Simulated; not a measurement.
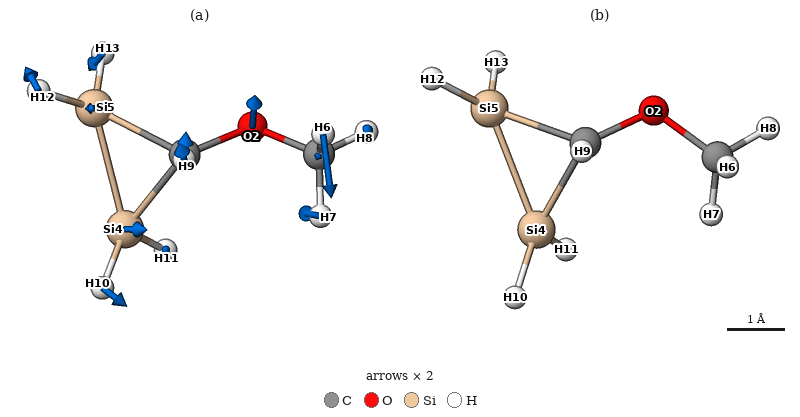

The structure of C$_{2}$H$_{8}$OSi$_{2}$ (coarse preliminary run) before (left) and after (right) a relaxation, at one scale. The blue arrows give the displacements, 2 times their true length.

A ball-and-stick model, seen at a tilt.

The start comes from a force field.

These are results of an electronic-structure code, RKS PBE-D4/def2-SVP, not measurements. (force threshold 0.03 eV/Å; at most 200 steps)

### Describe what moved and what it gained.

The atom that moves furthest after the best rigid fit is an H atom (0.57 Å). Largest moves by element: H 0.57 Å, O 0.42 Å, Si 0.26 Å, C 0.23 Å. Near-neighbour distances that change, for instance: C–H 1.044 → 1.108 Å, Si–Si 2.225 → 2.288 Å, C–H 1.062 → 1.120 Å, C–H 1.170 → 1.117 Å. Among the angles between lasting bonds that change: C–Si–H 108.1° → 118.7°, Si–Si–H 118.2° → 128.1°, Si–Si–H 119.9° → 127.2°. Among other motions, torsion angles change about C–O by about 30°. Over 8 accepted moves (9 points after the start) the energy falls by 0.516 eV. Largest force component: 3.5 eV/Å at the start, 0.024 eV/Å at the end. The line search rejected the trial step at point 6 of the run, counted from 0.

The run behind this (13 atoms in its input) took 13 s on 4 threads of Intel Xeon 6975P-C. The host was shared with other jobs. The program was a development build.
